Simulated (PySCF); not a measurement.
# C2H4AlCl (SMILES C=[CH][AlH][Cl]): HF/ANO-RCC-VDZ (sfX2C)

Aim: the vertical ionisation energy of C2H4AlCl at HF/ANO-RCC-VDZ (sfX2C), from 2 runs. 

Program for the calculation: PySCF 2.14.0.

### 1 Starting point

C2H4AlCl: 8 atoms, total charge 0, spin state singlet. As SMILES, `C=[CH][AlH][Cl]`. The shape is that of a PBE0-D4/def2-TZVP optimisation. This is one conformer, not always the lowest.

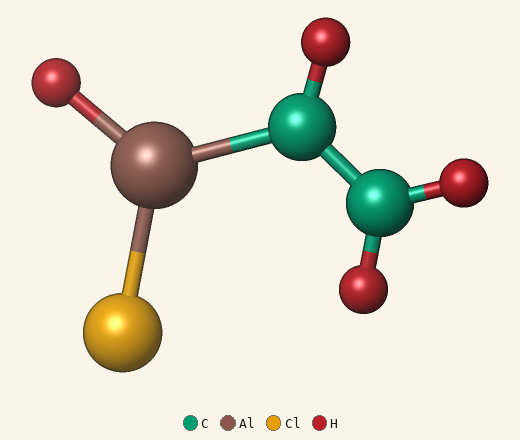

The structure, seen from a chosen angle (carbon teal, aluminium brown, chlorine amber, hydrogen red).

### 2 The energy at HF/ANO-RCC-VDZ (sfX2C)

File input.py:

```python
from pyscf import gto, scf

mol = gto.M(
    atom='''
C       -0.360500       1.303800      -0.310600
C        0.455600       0.478900       0.350300
Al       0.279600      -1.437300       0.212700
Cl      -1.264200      -2.156100      -1.022900
H       -1.156200       0.930300      -0.951000
H       -0.276800       2.387000      -0.246600
H        1.226800       0.936000       0.970800
H        1.187800      -2.499800       0.941600
''',
    max_memory=1860,
    basis='ano-rcc-vdz',
    verbose=3,
    charge=0,
)

mf = scf.RHF(mol)
mf = mf.x2c()
mf.conv_tol = 1e-10
mf.kernel()
if not mf.converged:
    mf = mf.newton().run(mf.mo_coeff, mf.mo_occ)

etot = mf.e_tot
print('Final energy', etot)
```

Command:

```console
$ OMP_NUM_THREADS=1 python input.py
```

Standard output:

```text
converged SCF energy = -781.35849359418
Final energy -781.3584935941802
```

Wall time 4.2 s (1 thread of Arm Neoverse V1, shared host); peak memory 0.14 GiB.

### 3 The doublet cation, same level

File run.py:

```python
from pyscf import gto, scf

mol = gto.Mole()
mol.atom = '''
C     -0.360500     1.303800    -0.310600
C      0.455600     0.478900     0.350300
Al     0.279600    -1.437300     0.212700
Cl    -1.264200    -2.156100    -1.022900
H     -1.156200     0.930300    -0.951000
H     -0.276800     2.387000    -0.246600
H      1.226800     0.936000     0.970800
H      1.187800    -2.499800     0.941600
'''
mol.verbose = 3
mol.max_memory = 1860
mol.basis = 'ano-rcc-vdz'
mol.spin = 1
mol.charge = 1
mol.build()

mf = scf.UHF(mol)
mf = mf.x2c()
mf.conv_tol = 1e-10
mf.kernel()
if not mf.converged:
    mf = mf.newton().run(mf.mo_coeff, mf.mo_occ)

energy = mf.e_tot
print(f'total energy: {energy:.8f} hartree')
```

Command:

```console
$ OMP_NUM_THREADS=1 python run.py
```

Standard output:

```text
converged SCF energy = -780.971396864129  <S^2> = 0.95095547  2S+1 = 2.1917623
total energy: -780.97139686 hartree
```

It took 4.8 s on 1 thread of Arm Neoverse V1, shared host; peak memory 0.14 GiB.

### 4 Summary of results

At HF/ANO-RCC-VDZ (sfX2C):

```
                                          quantity          value
                    singlet C2H4AlCl: total energy  -781.35849 Eh
                   singlet C2H4AlCl: dipole moment         3.09 D
                     singlet C2H4AlCl: HOMO energy      -10.91 eV
                     singlet C2H4AlCl: LUMO energy        1.03 eV
                   singlet C2H4AlCl: HOMO–LUMO gap       11.94 eV
                      doublet cation: total energy  -780.97140 Eh
doublet cation: HOMO energy (highest over α and β)      -17.30 eV
 doublet cation: LUMO energy (lowest over α and β)       -9.36 eV
                              doublet cation: ⟨S²⟩          0.951
vertical ionisation energy (to the doublet cation)      10.533 eV
```

**Reading.** The vertical ionisation energy comes to 10.53 eV (243 kcal/mol). The negative HOMO energy of the first species, 10.91 eV, lies 0.38 eV above that difference. ⟨S²⟩ (doublet cation) is 0.95 where a pure doublet has 0.75: the reference is spin-contaminated. Mulliken charges (doublet cation) run from -0.44 on C2 to +0.98 on Al3.
